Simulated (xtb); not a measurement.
# Polarizability calculation of C3H9NSi

System: C3H9NSi, SMILES C[Si]N(C)C.
Method: PTB (xtb 6.7.1 later snapshot).

The geometry comes from this level: PBE0-D4/def2-TZVP.

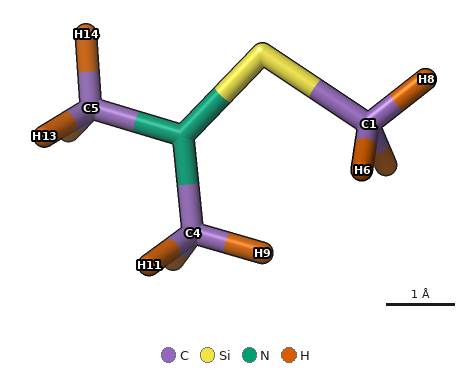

Fig. 1: The input geometry (stick view, seen at a tilt; atoms are numbered from 1 in the order of the input).

Input file (start.xyz):
```
14
C3H9NSi
C     -1.926900     0.083900     1.290000
Si    -0.860000     1.344200     0.334800
N      0.370400     0.332300    -0.310900
C      0.561800    -1.093100    -0.177000
C      1.405000     0.939100    -1.123500
H     -2.344800    -0.686600     0.632200
H     -1.362500    -0.422500     2.081200
H     -2.763700     0.604300     1.762300
H     -0.219600    -1.539200     0.434400
H      1.531400    -1.314500     0.287000
H      0.552100    -1.581800    -1.159600
H      2.397200     0.779300    -0.683400
H      1.415100     0.511300    -2.133800
H      1.231600     2.014000    -1.204700
```

File .CHRG:
```
0
```

File .UHF:
```
0
```

Hardware: 1 thread of Arm Neoverse V1, 24 GiB of memory available, shared host.

Run as:
```bash
xtb start.xyz --ptb --alpha > start.out
```

The program's output:
```
* xtb version 6.7.1
   ID    Z sym.   atoms
    1    6 C      1, 4, 5
    2   14 Si     2
    3    7 N      3
    4    1 H      6-14

           -------------------------------------------------
          |                Calculation Setup                |
           -------------------------------------------------

          program call               : xtb start.xyz --ptb --alpha
          coordinate file            : start.xyz
          omp threads                :                     1

           -------------------------------------------------
          |                      P T B                      |
           -------------------------------------------------

                              @@@ @

          ...................................................
          :                      SETUP                      :
          :.................................................:
          :  # atomic orbitals                 110          :
          :  # shells                           52          :
          :  # electrons                        30          :
          :  # open shells                       0          :
          :  max. iterations                     2          :
          :  Hamiltonian                       PTB          :
          :  PC potential                    false          :
          :  electronic temp.          300.0000000     K    :
          :  -> integral cutoff          0.2500000E+02      :
          :  verbosity level                     2          :
          ...................................................

          --- Calculation progress: ---
              1st iteration...
              2nd iteration...
          --- Two-step SCF done. ---

           -------------------------------------------------
          |                Property Printout                |
           -------------------------------------------------

    * Orbital Energies and Occupations

         #    Occupation            Energy/Eh            Energy/eV
      -------------------------------------------------------------
         1        2.0000           -1.1275250             -30.6815
       ...           ...                  ...                  ...
         3        2.0000           -0.8166343             -22.2218
         4        2.0000           -0.7452529             -20.2794
         5        2.0000           -0.6580820             -17.9073
         6        2.0000           -0.5761832             -15.6787
         7        2.0000           -0.5623765             -15.3030
         8        2.0000           -0.5347048             -14.5501
         9        2.0000           -0.5039494             -13.7132
        10        2.0000           -0.4954575             -13.4821
        11        2.0000           -0.4829954             -13.1430
        12        2.0000           -0.4791583             -13.0386
        13        2.0000           -0.4383541             -11.9282
        14        2.0000           -0.3479143              -9.4672
        15        2.0000           -0.2979429              -8.1074 (HOMO)
        16                          0.0567808               1.5451 (LUMO)
        17                          0.1549257               4.2157
        18                          0.1653447               4.4993
        19                          0.2101457               5.7184
        20                          0.2267973               6.1715
        21                          0.2551227               6.9422
        22                          0.2758639               7.5066
        23                          0.3191414               8.6843
        24                          0.3197567               8.7010
        25                          0.3223349               8.7712
        26                          0.3353355               9.1249
       ...                                ...                  ...
       110                        209.9439356            5712.8653
      -------------------------------------------------------------
                  HL-Gap            0.3547237 Eh            9.6525 eV
             Fermi-level            0.0000000 Eh            0.0000 eV

    * Atomic partial charges (q)     Shell populations (p)
    ------------------------------------------------------------------------------------
      #  sym   q                     1          2          3          4          5
    ------------------------------------------------------------------------------------
      1  C    -0.35455               0.56982    0.30309    2.22678    1.10557    0.14929
      2  Si    0.53640               0.89938    0.35027    1.54247    0.36942    0.30207
      3  N    -0.16305               0.77399    0.31005    2.81096    1.12629    0.14175
      4  C    -0.14726               0.53328    0.26598    2.17667    0.84754    0.32378
      5  C    -0.17386               0.53853    0.26787    2.18487    0.85653    0.32606
      6  H     0.02008               0.66439    0.15503    0.16050
      7  H     0.01984               0.66456    0.15508    0.16051
      8  H     0.00704               0.67915    0.15563    0.15818
      9  H     0.04285               0.67738    0.14291    0.13686
     10  H     0.04984               0.67864    0.13809    0.13342
     11  H     0.04977               0.67868    0.13812    0.13343
     12  H     0.04747               0.67839    0.14104    0.13310
     13  H     0.04767               0.67828    0.14104    0.13300
     14  H     0.01774               0.68625    0.15544    0.14057
    ------------------------------------------------------------------------------------
      total:   0.00000

Wiberg/Mayer (AO) data.
largest (>0.10) Wiberg bond orders for each atom

 ---------------------------------------------------------------------------
     #   Z sym  total        # sym  WBO       # sym  WBO       # sym  WBO
 ---------------------------------------------------------------------------
     1   6      4.002 --     8      1.036     7      1.003     6      1.003
                             2      0.951
     2  14      2.311 --     3      1.256     1      0.951
     3   7      3.287 --     2      1.256     5      1.034     4      1.022
     4   6      4.068 --     3      1.022     9      1.008    11      0.996
                            10      0.996
     5   6      4.088 --     3      1.034    14      1.033    13      0.993
                            12      0.993
     6   1      1.075 --     1      1.003
     7   1      1.074 --     1      1.003
     8   1      1.070 --     1      1.036
     9   1      1.006 --     4      1.008
    10   1      1.008 --     4      0.996
    11   1      1.008 --     4      0.996
    12   1      1.011 --     5      0.993
    13   1      1.011 --     5      0.993
    14   1      1.049 --     5      1.033
 ---------------------------------------------------------------------------

Topologies differ in total number of bonds
Writing topology from bond orders to xtbtopo.mol

 --------------------------------------
    Molecular dipole moment (a.u.)
    X        Y        Z
 --------------------------------------
    0.3483  -0.8352  -0.0730
 --------------------------------------
    Total dipole moment (a.u. / Debye):
    0.9079   2.3076

 --------------------------------------
    Molecular quadrupole tensor: (a.u.)
         X         Y         Z
    X    2.4849
    Y    2.3938   -5.4821
    Z    2.4253    1.4617    2.9972

 --------------------------------------
    Numerical polarizability tensor: (a.u.)
         X         Y         Z
    X   72.8510    1.9360  -12.6400
    Y    1.9360   67.4529   -3.6692
    Z  -12.6400   -3.6692   63.9299
 --------------------------------------
    Total isotropic dipole polarizability (a.u. / Å³):
   68.0779  10.0881

------------------------------------------------------------------------
------------------------------------------------------------------------
 total:
 *  cpu-time:     0 d,  0 h,  0 min,  0.056 sec
 * ratio c/w:     1.000 speedup
 SCF:
 *  cpu-time:     0 d,  0 h,  0 min,  0.055 sec
 * ratio c/w:     1.000 speedup
```

Standard error:
```
normal termination of xtb
```

Results in brief:

| quantity | value |
| --- | --- |
| outcome | converged |
| electrons treated | 30 |
| HOMO | −8.11 eV |
| LUMO | 1.55 eV |
| dipole moment | 2.31 D |
| peak memory | 0.076 GiB |
